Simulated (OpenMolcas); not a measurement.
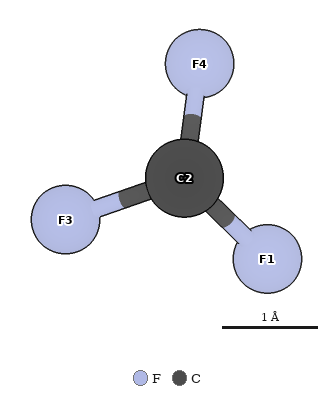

Figure 1. The input geometry (ball-and-stick view, seen on its broad side; atoms are numbered from 1 in the order of the input).

Excited-state calculation of CF3 (charge −1) (part 1 of 2)

The run: excited-state calculation of CF3, charge −1, SMILES F[C-](F)F. Method and program: FCI/STO-3G, RHF (OpenMolcas 26.06).

The run did not end well. The geometry comes from this level: PBE0-D4/def2-TZVPD.

### Input
```
&GATEWAY
  BasLib
  $CurrDir
  Coord
  geom.xyz
  Basis
  STO-3G
  Group
  NoSym

&SEWARD

&RASSCF
  FileOrb
  $CurrDir/step1.ScfOrb
  Spin
  1
  Nactel
  26 0 0
  Inactive
  4
  Ras2
  16
  CIRoot
  4 4 1
  OrbListing
  Nothing
  OrbAppear
  Compact
  CIOnly

&RASSI
  NrOfJobIphs
  1 all
```

### File geom.xyz
```
4

F     -1.222100     0.038800     0.331900
C     -0.066700    -0.100500    -0.481500
F      0.670200    -1.034400     0.293700
F      0.618700     1.096100    -0.144200
```

Launch command:
```bash
export MOLCAS_MEM=1860
pymolcas step3.inp > step3.log
```

### Log
```
--- Start Module: gateway ---

                                              &GATEWAY

                       available to each process: 1.9 GB of memory, 1 thread

 Basis Set     1 Label: F.STO-3G
 Basis set is read from library:.
 basistype.tbl is not found

 Basis Set     2 Label: C.STO-3G
 Basis set is read from library:.
 basistype.tbl is not found

 Basis Set     3 Label: F.STO-3G
 Basis set is read from library:.
 basistype.tbl is not found

++    Symmetry information:
      ---------------------

                    Character Table for C1

                             E
                    a        1  x, y, xy, Rz, z, xz, Ry, yz, Rx, I
--

++    Basis set information:
      ----------------------

      Basis set label: F.STO-3G.........

      Electronic valence basis set:
      ------------------
      Associated Effective Charge   9.000000 au
      Associated Actual Charge      9.000000 au
      Nuclear Model: Point charge

      Shell  nPrim  nBasis  Cartesian Spherical Contaminant
         s       6       2        X
         p       3       1        X

      Basis set label: C.STO-3G.........

      Electronic valence basis set:
      ------------------
      Associated Effective Charge   6.000000 au
      Associated Actual Charge      6.000000 au
      Nuclear Model: Point charge

      Shell  nPrim  nBasis  Cartesian Spherical Contaminant
         s       6       2        X
         p       3       1        X

      Basis set label: F.STO-3G.........

      Electronic valence basis set:
      ------------------
      Associated Effective Charge   9.000000 au
      Associated Actual Charge      9.000000 au
      Nuclear Model: Point charge

      Shell  nPrim  nBasis  Cartesian Spherical Contaminant
         s       6       2        X
         p       3       1        X
--

++    Molecular structure info:
      -------------------------

                    ************************************************
                    **** Cartesian Coordinates / bohr, angstrom ****
                    ************************************************

     Center  Label                x              y              z                     x              y              z
        1      F1              -2.309434       0.073321       0.627200             -1.222100       0.038800       0.331900
        2      C2              -0.126045      -0.189917      -0.909903             -0.066700      -0.100500      -0.481500
        3      F3               1.266494      -1.954733       0.555013              0.670200      -1.034400       0.293700
        4      F4               1.169174       2.071329      -0.272499              0.618700       1.096100      -0.144200

                    ***************************************
                    *    InterNuclear Distances / bohr    *
                    ***************************************

               1 F1            2 C2            3 F3            4 F4
    1 F1       0.000000
    2 C2       2.683127        0.000000
    3 F3       4.111628        2.683229        0.000000
    4 F4       4.111229        2.682743        4.111377        0.000000

                    *******************************************
                    *    InterNuclear Distances / angstrom    *
                    *******************************************

               1 F1            2 C2            3 F3            4 F4
    1 F1       0.000000
    2 C2       1.419850        0.000000
    3 F3       2.175780        1.419903        0.000000
    4 F4       2.175569        1.419646        2.175647        0.000000

                    **************************************
                    *    Valence Bond Angles / degree    *
                    **************************************
                          Atom centers                 Phi
                      1 F1       2 C2       3 F3       100.03
                      1 F1       2 C2       4 F4       100.02
                      3 F3       2 C2       4 F4       100.03
--

            Nuclear Potential Energy            119.48322757 au

--- Stop Module: gateway /rc=_RC_ALL_IS_WELL_ ---

--- Start Module: seward ---

                                              &SEWARD

                       available to each process: 1.9 GB of memory, 1 thread

               SEWARD will generate:
                  Multipole Moment integrals up to order  2
                  Kinetic Energy integrals
                  Nuclear Attraction integrals (point charge)
                  One-Electron Hamiltonian integrals
                  Velocity integrals
                  Orbital angular momentum around (  0.0128   0.0193   0.0922 )
                  Velocity quadrupole around (  0.0128   0.0193   0.0922 )
                  Two-Electron Repulsion integrals

                   Integrals are discarded if absolute value <: 1.00E-14
                   Integral cutoff threshold is set to       <: 1.00E-16

            Nuclear Potential Energy            119.48322757 au

      Basis set specifications :
      Symmetry species         a
      Basis functions           20

--- Stop Module: seward /rc=_RC_ALL_IS_WELL_ ---

--- Start Module: rasscf ---

                                              &RASSCF

                       available to each process: 1.9 GB of memory, 1 thread

      Header of the ONEINT file:
      --------------------------

      OrdInt status: non-squared

      Cartesian coordinates in angstrom:
      -----------------------------------------------------
      No.  Label        X            Y            Z
      -----------------------------------------------------
       1   F1        -1.22210000   0.03880000   0.33190000
       2   C2        -0.06670000  -0.10050000  -0.48150000
       3   F3         0.67020000  -1.03440000   0.29370000
       4   F4         0.61870000   1.09610000  -0.14420000
      -----------------------------------------------------
      Nuclear repulsion energy =  119.48322757

++    Wave function specifications:
      -----------------------------

      Number of closed shell electrons           8
      Number of electrons in active shells      26
      Max number of holes in RAS1 space          0
      Max nr of electrons in RAS3 space          0
      Number of inactive orbitals                4
      Number of active orbitals                 16
      Number of secondary orbitals               0
      Spin quantum number                      0.0
      State symmetry                             1
--

++    Orbital specifications:
      -----------------------

      Symmetry species                           1
                                                 a
      Frozen orbitals                            0
      Inactive orbitals                          4
      Active orbitals                           16
      RAS1 orbitals                              0
      RAS2 orbitals                             16
      RAS3 orbitals                              0
      Secondary orbitals                         0
      Deleted orbitals                           0
      Number of basis functions                 20
--

++    CI expansion specifications:
      ----------------------------

      Number of CSFs                         95200
      Number of spin combinations           157080
      Number of determinants                313600
      Number of root(s) required                 4
      Root chosen for geometry opt.              4
      CI roots used                              1     2     3     4
      weights                                0.250 0.250 0.250 0.250
      highest root included in the CI            4
      max. size of the explicit Hamiltonian    200
--

++    Optimization specifications:
      ----------------------------

      RASSCF algorithm: Conventional
      Maximum number of macro iterations       200
      Maximum number of SX iterations          100
      Threshold for RASSCF energy            1.000E-08
      Threshold for max MO rotation          1.000E-01
      Threshold for max BLB element          1.000E-04
      Level shift parameter                  5.000E-01
      Make Quasi-Newton update
--

      The MO-coefficients are taken from the file:
      step1.ScfOrb
      Title: SCF orbitals

      Total molecular charge   -1.00

      ************************************************************************************************************************
      *                                            Wave function control section                                             *
      ************************************************************************************************************************

                                         CASCI only, no orbital optimization will be done.
                                         -------------------------------------------------

          iter iter root      energy       change     param      element    value   shift minimum  type update hh:mm:ss
 Nr of preliminary CI iterations:  17
        1   1    0    0  -331.09240874    0.00E+00   0.00E+00    4  17 1 -1.46E-02*  0.00   0.00    SX    NO    0:05:20

      ************************************************************************************************************************
                                                      Wave function printout:
                       occupation of active orbitals, and spin coupling of open shells (u,d: Spin up or down)
      ************************************************************************************************************************

      Note: transformation to natural orbitals
      has been made, which may change the order of the CSFs.

      printout of CI-coefficients larger than  0.05 for root  1
      energy=    -331.417098
      conf/sym  1111111111111111     Coeff  Weight
             1  2222222222222000   0.96838 0.93775
             7  2222222222220200  -0.05905 0.00349
            92  2222222222220020  -0.05903 0.00348

      printout of CI-coefficients larger than  0.05 for root  2
      energy=    -331.001691
      conf/sym  1111111111111111     Coeff  Weight
             2  222222222222ud00  -0.92267 0.85133
             4  2222222222u22d00  -0.11916 0.01420
            23  22222222222u20d0   0.11935 0.01424
            25  222222222u2220d0   0.05598 0.00313
           198  22222222222u200d  -0.13591 0.01847
           201  22222222u222200d  -0.09706 0.00942
           202  2222222222220u0d   0.05287 0.00280
         12601  2222u2d222222200   0.05391 0.00291

      printout of CI-coefficients larger than  0.05 for root  3
      energy=    -331.001604
      conf/sym  1111111111111111     Coeff  Weight
             3  22222222222u2d00   0.11932 0.01424
             5  222222222u222d00  -0.05621 0.00316
            22  222222222222u0d0  -0.92270 0.85138
            24  2222222222u220d0   0.11867 0.01408
           199  2222222222u2200d   0.13607 0.01852
           267  22222222222200ud   0.05291 0.00280
          1289  2222222u2222200d   0.09713 0.00943
         12272  22222ud222222020   0.05391 0.00291
```

The OpenMolcas run behind this (4 atoms in its input) was stopped at its time limit after 26 min of wall time on one thread of Arm Neoverse V2. The host was shared with other jobs, which can slow a run.
